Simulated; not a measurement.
# CH8SSi2: vertical energies of changing the electron count

What does it cost to change the electron count of CH8SSi2? The task is vertical energies of changing the electron count, for CH8SSi2. SMILES: C[SiH2]S[SiH3].

Computed with the Python package of the program. Level of theory: B3LYP/def2-SVPD.

### 1 The structure

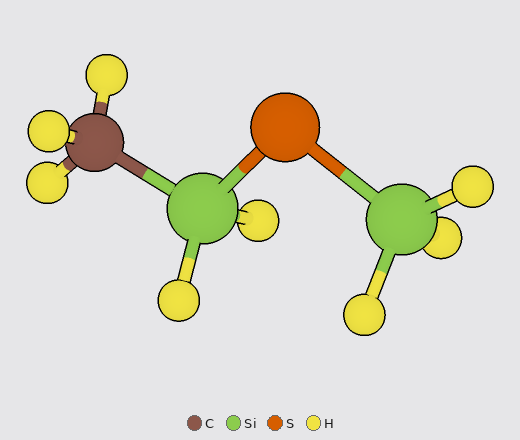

The starting structure, viewed from a chosen angle; carbon brown, silicon green, sulfur orange, hydrogen yellow.

No structure file is read: the coordinates are typed or built in the script.

### 2 The code

ip_ch8ssi2.py reads:

```python
import dft


def energy(molecule, charge=0, unpaired=0):
    calc = (
        molecule.calculation()
        .basis(gaussian="def2-SVPD")
        .functional("b3lyp")
    )
    if charge:
        calc = calc.charge(charge)
    if unpaired:
        calc = calc.spin("collinear", total=unpaired)
    return calc.run(threads=1).report["free_energy_ev"]

GEOMETRY = """
C    -0.30870    2.24070    0.52850
Si   -0.46850    0.53130   -0.05100
S     1.31280   -0.47560    0.45460
Si    0.82910   -2.34630   -0.35800
H     0.48340    2.80060    0.02770
H    -0.22140    2.36340    1.59960
H    -1.24320    2.83760    0.27090
H    -0.60530    0.49740   -1.52820
H    -1.60140   -0.13250    0.64930
H     0.50410   -2.20650   -1.78510
H     1.84310   -3.33150   -0.12570
H    -0.44690   -2.83380    0.35140
"""

ch8ssi2 = dft.Crystal.molecule()
for line in GEOMETRY.strip().splitlines():
    symbol, *xyz = line.split()
    ch8ssi2 = ch8ssi2.atom(symbol, [float(v) for v in xyz])

parent = energy(ch8ssi2, 0, 0)
cation = energy(ch8ssi2, 1, 1)
print(f"E(N)   = {parent:.5f} eV")
print(f"E(N-1) = {cation:.5f} eV  (1 unpaired)")
print(f"vertical ionisation energy {cation - parent:.3f} eV")
anion = energy(ch8ssi2, -1, 1)
print(f"E(N+1) = {anion:.5f} eV  (1 unpaired)")
print(f"vertical electron affinity {parent - anion:.3f} eV" + ("" if anion < parent else " (unbound in this basis)"))
print(f"fundamental gap IP - EA = {cation + anion - 2 * parent:.3f} eV")
```

### 3 What the engine is handed

The package turns the script's settings into the engine's input (first run):

```yaml
crystal:
  periodic: [false, false, false]
  atoms:
    - { symbol: C, position_ang: [-0.3087, 2.2407, 0.5285] }
    - { symbol: Si, position_ang: [-0.4685, 0.5313, -0.051] }
    - { symbol: S, position_ang: [1.3128, -0.4756, 0.4546] }
    - { symbol: Si, position_ang: [0.8291, -2.3463, -0.358] }
    - { symbol: H, position_ang: [0.4834, 2.8006, 0.0277] }
    - { symbol: H, position_ang: [-0.2214, 2.3634, 1.5996] }
    - { symbol: H, position_ang: [-1.2432, 2.8376, 0.2709] }
    - { symbol: H, position_ang: [-0.6053, 0.4974, -1.5282] }
    - { symbol: H, position_ang: [-1.6014, -0.1325, 0.6493] }
    - { symbol: H, position_ang: [0.5041, -2.2065, -1.7851] }
    - { symbol: H, position_ang: [1.8431, -3.3315, -0.1257] }
    - { symbol: H, position_ang: [-0.4469, -2.8338, 0.3514] }
basis:
  gaussian:
    orbitals: def2-SVPD
hamiltonian:
  xc: b3lyp
```

### 4 The run

Started as:

```
> python ip_ch8ssi2.py
```

Output:

```text
E(N)   = -27752.10980 eV
E(N-1) = -27742.79941 eV  (1 unpaired)
vertical ionisation energy 9.310 eV
E(N+1) = -27750.93556 eV  (1 unpaired)
vertical electron affinity -1.174 eV (unbound in this basis)
fundamental gap IP - EA = 10.485 eV
```

Run time: 84 s. Hardware: 1 thread of Arm Neoverse V1, shared host; peak memory 0.72 GiB.

### 5 Inputs of later runs

The engine's inputs for the other runs:

Run 2, against run 1:

```diff
@@ -20,0 +21,4 @@
+magnetization:
+  spin_polarized: true
+  initial_magnetization: 1.0
+total_charge: 1.0
```

Run 3, against run 1:

```diff
@@ -20,0 +21,4 @@
+magnetization:
+  spin_polarized: true
+  initial_magnetization: 1.0
+total_charge: -1.0
```

Lines on the test bed's own set-up are left out of the output.

### 6 What each run gave

One row for each of the 3 runs:

| run | system | unpaired or total moment | energy (eV) | <S²> | SCF cycles | CPU time (s) |
| --- | --- | --- | --- | --- | --- | --- |
| 1 | CH8SSi2 | not set | -27752.1098 | 0.00 | 17 | 8 |
| 2 | CH8SSi2, charge +1 | 1 | -27742.7994 | 0.75 | 25 | 21 |
| 3 | CH8SSi2, charge -1 | 1 | -27750.9356 | 0.75 | 73 | 54 |

Totals carry meaning only in balanced differences at one level of theory.

### 7 What came out

```
                  quantity      value
vertical ionisation energy   9.310 eV
vertical electron affinity  -1.174 eV
             runs compared          3
```

What this shows: The ionisation energy is a difference of two total energies at the neutral geometry. The added electron isn't bound in this basis, so the negative affinity reflects the basis as much as the molecule. At this unrelaxed geometry removing an electron costs 9.31 eV and an added one is unbound in this basis (by 1.17 eV). The geometry is a force-field or estimated start, not a minimum of this method, and the basis set is short of its limit. All parts are taken at fixed geometry, without zero-point energy. At an unrelaxed start these energies can be a whole eV from those at the minimum, and a small affinity can change sign. b3lyp holds the VWN-RPA fit, as in Gaussian; the form of ORCA and Turbomole is b3lyp5. A negative electron affinity means that the anion is unbound here; its size hangs on the basis and tends to about zero as the basis grows, and so does its part in any gap built on it.
